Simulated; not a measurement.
## GePH₆ClO₂: geometry relaxation (part 1 of 2)

System: GePH₆ClO₂.
Method: RHF/def2-SVP.

The input holds or restrains some coordinates. It belongs to a series of runs on one base structure; here: pulled along the bonds that form and break, towards end B.

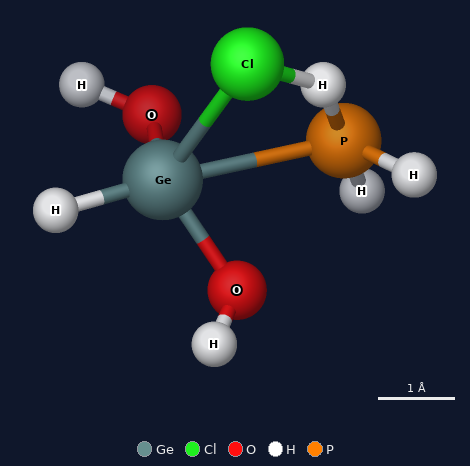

Figure 1. The input geometry (ball-and-stick view, seen at a tilt). Sticks mark near contacts.

### The input
```yaml
crystal:
  periodic: [false, false, false]
  atoms:
    - { symbol: Ge, position_ang: [0.0, 0.0, 0.0] }
    - { symbol: Cl, position_ang: [0.0, 0.0, 2.57] }
    - { symbol: O, position_ang: [1.6691, 0.0, -0.5894] }
    - { symbol: H, position_ang: [1.9855, -0.9521, -0.7061] }
    - { symbol: O, position_ang: [-0.8337, 1.4443, -0.5894] }
    - { symbol: H, position_ang: [-1.7915, 1.2136, -0.8118] }
    - { symbol: H, position_ang: [-0.73, -1.2648, -0.5162] }
    - { symbol: P, position_ang: [1.3478, 2.0326, 0.8104] }
    - { symbol: H, position_ang: [2.4401, 1.5915, 1.6033] }
    - { symbol: H, position_ang: [1.8381, 2.7536, -0.3104] }
    - { symbol: H, position_ang: [0.8047, 1.2136, 2.0743] }
basis:
  gaussian: { orbitals: def2-SVP }
hamiltonian:
  xc: hf
relax:
  f_tol: 0.15
  max_steps: 25
  restrain:
    - { distance: [0, 7], at: 2.27, k: 30.0 }
    - { distance: [10, 1], at: 1.37, k: 30.0 }
    - { distance: [0, 1], at: 3.42, k: 30.0 }
    - { distance: [10, 7], at: 2.62, k: 30.0 }
output:
  orbitals: {}
```

Run on 4 threads of AMD EPYC (Zen 3), 24 GiB of memory available, shared host.

Run as:
```bash
dft run input.yaml --threads 4 --pin off --max-ram 5120MiB --backend cpu --events-out ev --progress --plain --runs-dir out
```

### The program's output
```
The last accepted step is kept in [file] (removed where the run ends without a failure and the disk answers)
Engine: dft, x86_64-unknown-linux-gnu
Functional definition: HF
  exchange = exact_x
  correlation = 0
1293 factors; integrals over basis functions are off by at most 3.4e-4 eV
mean field evaluation 1: about -82391.4140 eV, gradient 4.9e1 eV
mean field evaluation 2: about -82391.4840 eV, gradient 4.9e1 eV
mean field evaluation 4: about -82396.6441 eV, gradient 3.5e0 eV
mean field evaluation 8: about -82396.7097 eV, gradient 1.5e-3 eV
mean field evaluation 16: about -82389.3061 eV, gradient 9.4e0 eV
mean field -82396.70970194 eV, -3028.0232310505 hartree, gradient 1.1e-5 eV, S^2 0.000000; 0 other end points of the search recorded, 0 dependent functions left out
the calculation of the forces begins
reference -82396.70970194 eV, -3028.0232310505 hartree; 43, 43 occupied and 83, 83 virtual orbitals, 1293 factors
relax step   1: F+E_penalty+E_count = -82396.70970194 eV  Δ(F+E_penalty+E_count) = +0.000e0 eV  max|allowed force component| = 6.140e0 eV/Å  E_restraint = 28.18748327 eV  max|allowed force component, restraints' pulls added| = 2.665e1 eV/Å  Δτ_max = 0.0000 Å  (57 SCF iters, accepted)
  distance Ge 0 - P 7 = 2.5700 Å
  distance H 10 - Cl 1 = 1.5382 Å
  distance Ge 0 - Cl 1 = 2.5700 Å
  distance H 10 - P 7 = 1.6010 Å
these checks for a lower state are left out or cut short: starts, cluster_reference, orbital_swaps, neighbouring_geometries, increment
1293 factors; integrals over basis functions are off by at most 4.1e-4 eV
mean field evaluation 32: about -82397.3921 eV, gradient 3.1e-4 eV
mean field -82397.39214448 eV, -3028.0483103512 hartree, gradient 3.1e-5 eV, S^2 0.000000; 0 other end points of the search recorded, 0 dependent functions left out
[... from here on the field's lines of each further geometry are left out, up to the last ...]
relax step   2: F+E_penalty+E_count = -82397.39214448 eV  Δ(F+E_penalty+E_count) = -6.824e-1 eV  max|allowed force component| = 4.962e0 eV/Å  E_restraint = 13.36379514 eV  max|allowed force component, restraints' pulls added| = 1.922e1 eV/Å  Δτ_max = 0.1948 Å  (44 SCF iters, accepted)
relax step   3: F+E_penalty+E_count = -82397.86082322 eV  Δ(F+E_penalty+E_count) = -4.687e-1 eV  max|allowed force component| = 6.775e0 eV/Å  E_restraint = 5.15948591 eV  max|allowed force component, restraints' pulls added| = 1.109e1 eV/Å  Δτ_max = 0.1947 Å  (37 SCF iters, accepted)
relax step   4: F+E_penalty+E_count = -82398.87891052 eV  Δ(F+E_penalty+E_count) = -1.018e0 eV  max|allowed force component| = 5.891e0 eV/Å  E_restraint = 1.24655225 eV  max|allowed force component, restraints' pulls added| = 4.831e0 eV/Å  Δτ_max = 0.1946 Å  (34 SCF iters, accepted)
relax step   5: F+E_penalty+E_count = -82400.51027198 eV  Δ(F+E_penalty+E_count) = -1.631e0 eV  max|allowed force component| = 2.699e0 eV/Å  E_restraint = 0.17352075 eV  max|allowed force component, restraints' pulls added| = 1.491e0 eV/Å  Δτ_max = 0.1940 Å  (33 SCF iters, accepted)
relax step   6: F+E_penalty+E_count = -82401.11697883 eV  Δ(F+E_penalty+E_count) = -6.067e-1 eV  max|allowed force component| = 1.249e0 eV/Å  E_restraint = 0.05559010 eV  max|allowed force component, restraints' pulls added| = 8.661e-1 eV/Å  Δτ_max = 0.1949 Å  (33 SCF iters, accepted)
relax step   7: F+E_penalty+E_count = -82401.52300129 eV  Δ(F+E_penalty+E_count) = -4.060e-1 eV  max|allowed force component| = 1.633e0 eV/Å  E_restraint = 0.02552023 eV  max|allowed force component, restraints' pulls added| = 7.950e-1 eV/Å  Δτ_max = 0.1924 Å  (33 SCF iters, accepted)
relax step   8: F+E_penalty+E_count = -82401.92336833 eV  Δ(F+E_penalty+E_count) = -4.004e-1 eV  max|allowed force component| = 1.636e0 eV/Å  E_restraint = 0.02340177 eV  max|allowed force component, restraints' pulls added| = 7.252e-1 eV/Å  Δτ_max = 0.1998 Å  (31 SCF iters, accepted)
relax step   9: F+E_penalty+E_count = -82402.18227810 eV  Δ(F+E_penalty+E_count) = -2.589e-1 eV  max|allowed force component| = 1.561e0 eV/Å  E_restraint = 0.02947525 eV  max|allowed force component, restraints' pulls added| = 5.009e-1 eV/Å  Δτ_max = 0.2000 Å  (32 SCF iters, accepted)
relax step  10: F+E_penalty+E_count = -82402.28796322 eV  Δ(F+E_penalty+E_count) = -1.057e-1 eV  max|allowed force component| = 1.507e0 eV/Å  E_restraint = 0.03583933 eV  max|allowed force component, restraints' pulls added| = 2.940e-1 eV/Å  Δτ_max = 0.1999 Å  (32 SCF iters, accepted)
relax step  11: F+E_penalty+E_count = -82402.34152776 eV  Δ(F+E_penalty+E_count) = -5.356e-2 eV  max|allowed force component| = 1.491e0 eV/Å  E_restraint = 0.04039612 eV  max|allowed force component, restraints' pulls added| = 2.348e-1 eV/Å  Δτ_max = 0.1998 Å  (32 SCF iters, accepted)
relax step  12: F+E_penalty+E_count = -82402.35967247 eV  Δ(F+E_penalty+E_count) = -1.814e-2 eV  max|allowed force component| = 1.484e0 eV/Å  E_restraint = 0.04279215 eV  max|allowed force component, restraints' pulls added| = 1.666e-1 eV/Å  Δτ_max = 0.2000 Å  (32 SCF iters, accepted)
the calculation of the forces begins
reference -82402.36564022 eV, -3028.2310829487 hartree; 43, 43 occupied and 83, 83 virtual orbitals, 1294 factors
relax step  13: F+E_penalty+E_count = -82402.36564022 eV  Δ(F+E_penalty+E_count) = -5.968e-3 eV  max|allowed force component| = 1.473e0 eV/Å  E_restraint = 0.04427816 eV  max|allowed force component, restraints' pulls added| = 5.098e-2 eV/Å  Δτ_max = 0.0546 Å  (34 SCF iters, accepted)
```

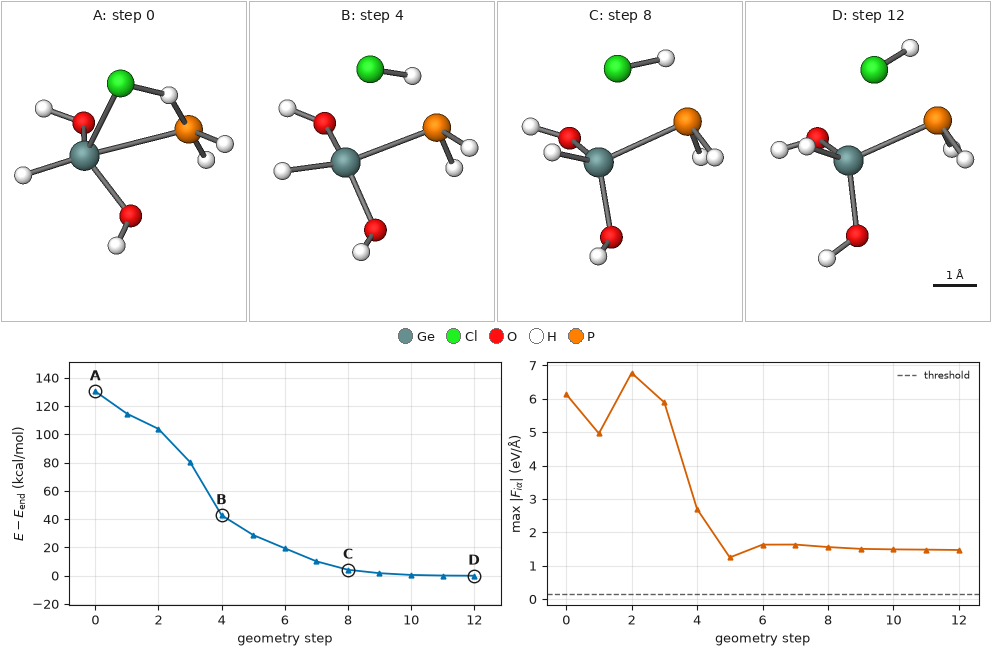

Figure 2. Frames of the restrained relaxation (ball-and-stick view, seen at a tilt) above the curves, on which the letters mark them (the first geometry is step 0 here and step 1 in the log).

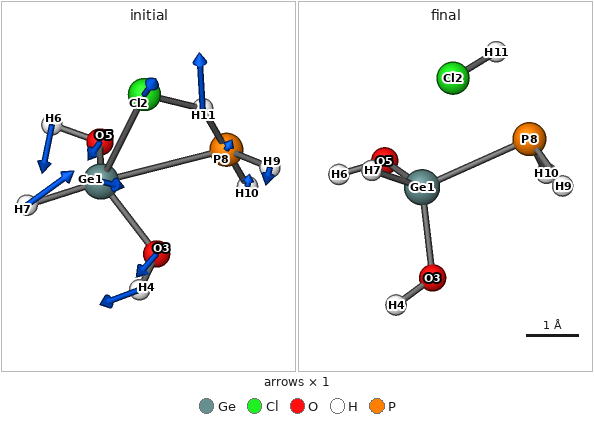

Figure 3. Before (left) and after (right) the restrained relaxation, at one scale (ball-and-stick view, seen at a tilt). The blue arrows give the displacements, at true length. H11 moves most after the best rigid fit: 1.31 Å. By element the largest moves are H 1.31 Å, Cl 0.69 Å, O 0.68 Å, Ge 0.58 Å, P 0.26 Å. Distances before and after: P8–H11 1.601 → 2.624 Å, Ge1–Cl2 2.570 → 3.440 Å, Ge1–P8 2.570 → 2.285 Å, Cl2–H11 1.538 → 1.322 Å. Bonds break: Ge1–Cl2 (2.57 → 3.44 Å), P8–H11 (1.60 → 2.62 Å). Among the angles that change: H7–Ge1–P8 176.5° → 122.6°, O3–Ge1–P8 67.1° → 107.5°, O5–Ge1–P8 72.9° → 101.7°. The energy falls by 130.4 kcal/mol in 12 geometry steps. The largest force component goes from 6.1 to 1.5 eV/Å. (Atoms are counted from 1 in the order of the input.)

```
  distance Ge 0 - P 7 = 2.2846 Å
  distance H 10 - Cl 1 = 1.3220 Å
  distance Ge 0 - Cl 1 = 3.4405 Å
  distance H 10 - P 7 = 2.6237 Å
1294 factors; integrals over basis functions are off by at most 3.0e-4 eV
mean field -82402.36564022 eV, -3028.2310829487 hartree, gradient 2.2e-5 eV, S^2 0.000000; 1 other end points of the search recorded, 0 dependent functions left out
the calculation of the forces begins
reference -82402.36564022 eV, -3028.2310829487 hartree; 43, 43 occupied and 83, 83 virtual orbitals, 1294 factors
Total energy: -82402.36564022 eV, -3028.2310829487 hartree
Atom 0 at     0.349709     0.436855    -0.140783 Å, force    -0.145338    -0.272186    -0.829353 eV/Å
Atom 1 at     0.128483    -0.128360     3.245736 Å, force     0.103951     1.341744     0.591000 eV/Å
Atom 2 at     1.572855    -0.224202    -1.232293 Å, force     0.003224     0.011421     0.006405 eV/Å
Atom 3 at     1.430221    -1.091478    -1.577905 Å, force    -0.003412    -0.000642    -0.005389 eV/Å
Atom 4 at    -0.862379     1.318618    -1.074577 Å, force     0.004713     0.019855     0.007761 eV/Å
Atom 5 at    -1.418801     0.829562    -1.660466 Å, force     0.007189    -0.003303    -0.001182 eV/Å
Atom 6 at    -0.330900    -0.747766     0.525400 Å, force     0.000542     0.005870     0.010023 eV/Å
Atom 7 at     1.331688     2.121958     1.048902 Å, force     0.209062     0.383229     0.146404 eV/Å
Atom 8 at     2.570789     1.478700     1.247689 Å, force    -0.004398    -0.023268    -0.009857 eV/Å
Atom 9 at     1.707972     2.850444    -0.096493 Å, force     0.007407     0.010152    -0.006503 eV/Å
Atom 10 at     0.250463     1.187970     3.249490 Å, force    -0.182942    -1.472871     0.090691 eV/Å
Dipole moment:    -0.114954    -0.304867    -0.037699 e Å
```

### Trajectory as extended XYZ (Å, eV, eV/Å), 13 frames, from step=1 to step=13
```
11
Properties=species:S:1:pos:R:3:forces:R:3 step=1 energy=-82396.70970
Ge    0.0000    0.0000    0.0000    2.2046   3.0381  -0.1289
Cl    0.0000    0.0000    2.5700   -0.1837  -0.7496   0.0005
O     1.6691    0.0000   -0.5894    0.8992  -6.1402  -1.6377
H     1.9855   -0.9521   -0.7061   -0.3379   2.5375  -0.2972
O    -0.8337    1.4443   -0.5894   -4.4518  -2.0221  -1.0189
H    -1.7915    1.2136   -0.8118    2.6070   1.1688   0.3227
H    -0.7300   -1.2648   -0.5162    0.0764   0.2589   0.8698
P     1.3478    2.0326    0.8104    0.4734   1.5193   1.4611
H     2.4401    1.5915    1.6033    0.9520  -0.0068  -1.2240
H     1.8381    2.7536   -0.3104   -0.1840  -0.1032   0.7584
H     0.8047    1.2136    2.0743   -2.0551   0.4993   0.8942
11
Properties=species:S:1:pos:R:3:forces:R:3 step=2 energy=-82397.39214
Ge    0.0461    0.0653   -0.1217    1.3828   2.0738   0.7299
Cl   -0.0018   -0.0071    2.7368    0.9080   1.1488  -0.4371
O     1.6960   -0.0342   -0.6160    1.5286  -4.4994  -2.1190
H     1.9882   -0.9515   -0.7115    0.3030   0.7741  -0.5669
O    -0.8654    1.4516   -0.6062   -3.5326  -0.8949  -1.4433
H    -1.7862    1.2186   -0.8130    1.0258   0.8286  -0.1138
H    -0.7264   -1.2576   -0.5073    0.3685   0.7445   0.8411
P     1.3706    2.0578    0.6932   -1.4640   0.1639   4.9621
H     2.4406    1.5965    1.5807    0.1438   0.2003  -1.6780
H     1.8472    2.7672   -0.3271    1.1753   0.6408  -1.5293
H     0.7211    1.1257    2.2267   -1.8393  -1.1805   1.3543
11
Properties=species:S:1:pos:R:3:forces:R:3 step=3 energy=-82397.86082
Ge    0.0947    0.1382   -0.2135    0.5250   0.7443   1.3722
Cl   -0.0010   -0.0064    2.8671    0.3792   0.4368  -0.1544
O     1.7222   -0.0697   -0.6470    1.8938  -2.7355  -2.1981
H     1.9963   -0.9598   -0.7206    0.7658  -1.0271  -0.7286
O    -0.8979    1.4557   -0.6284   -2.4100   0.2604  -1.5066
H    -1.7896    1.2230   -0.8182   -0.5803   0.3381  -0.4823
H    -0.7177   -1.2414   -0.4963    0.7143   1.2849   0.7988
P     1.3645    2.0786    0.6082   -1.8814  -0.2140   6.7749
H     2.4336    1.6007    1.5560   -0.4569   0.3998  -2.0072
H     1.8701    2.7769   -0.3593    1.8598   1.0019  -2.7076
H     0.6547    1.0364    2.3866   -0.8093  -0.4897   0.8388
```

Timing: the run behind this (11 atoms in its input) took 21 s (wall time) on 4 threads of AMD EPYC 7B13 (Zen 3). The machine was shared, and the program was a development build.
